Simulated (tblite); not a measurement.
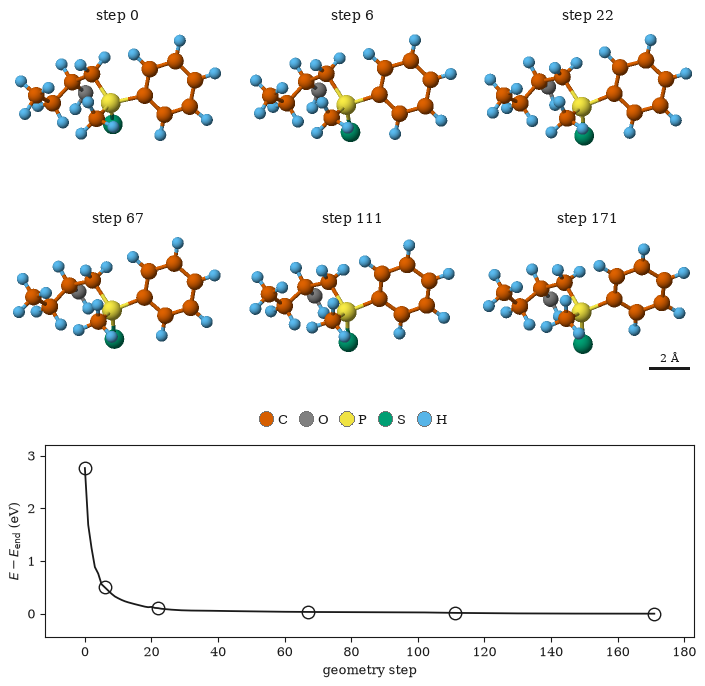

Frames of a relaxation of C₁₁H₁₇OPS, marked on the history of the run. A ball-and-stick model, seen at a tilt.

Level of theory: GFN2-xTB geometry optimisation, gas phase (tblite). 

### Describe the path.

The atom that moves furthest after the best rigid fit is an H atom (0.97 Å). By element the largest moves are H 0.97 Å, S 0.87 Å, C 0.57 Å, O 0.39 Å, P 0.32 Å. Among the contacts that change: O–S 2.434 → 3.278 Å, P–S 1.735 → 1.947 Å, C–P 1.778 → 1.858 Å, C–H 1.143 → 1.087 Å. Among the angles between lasting bonds that change: C–P–C 113.1° → 102.2°, S–P–C 104.6° → 113.8°, C–C–P 107.7° → 115.2°. Among other motions, torsion angles change about C–O by about 75°, C–P by about 40°, C–P by about 25°. The energy falls by 2.766 eV in 171 geometry steps. From step 0 to 6: the S atom moves most (0.43 Å), energy −2.266 eV. From step 6 to 22: an H atom moves most (0.43 Å), energy −0.394 eV. From step 22 to 67: an H atom moves most (0.42 Å), energy −0.073 eV. From step 67 to 111: H atoms move most (0.47 Å), energy −0.017 eV. From step 111 to 171: H atoms move most (0.47 Å), energy −0.015 eV.

```tsv
step	E − E(0), eV
0	0.0000
1	-1.0793
2	-1.5203
3	-1.8804
4	-2.0045
5	-2.2062
6	-2.2663
7	-2.3261
8	-2.3874
9	-2.4383
10	-2.4730
18	-2.6321
27	-2.6937
35	-2.7088
44	-2.7166
52	-2.7232
61	-2.7302
69	-2.7337
78	-2.7354
86	-2.7366
95	-2.7386
103	-2.7434
112	-2.7512
120	-2.7556
129	-2.7602
137	-2.7623
146	-2.7638
154	-2.7647
163	-2.7653
171	-2.7656
```

Cost: the GFN2-xTB geometry optimisation behind this (31 atoms in its input) took 11 s of wall time on one thread of Intel Xeon Platinum 8259CL, with a peak memory of 0.19 GiB. The host was shared with other jobs, which can slow a run.
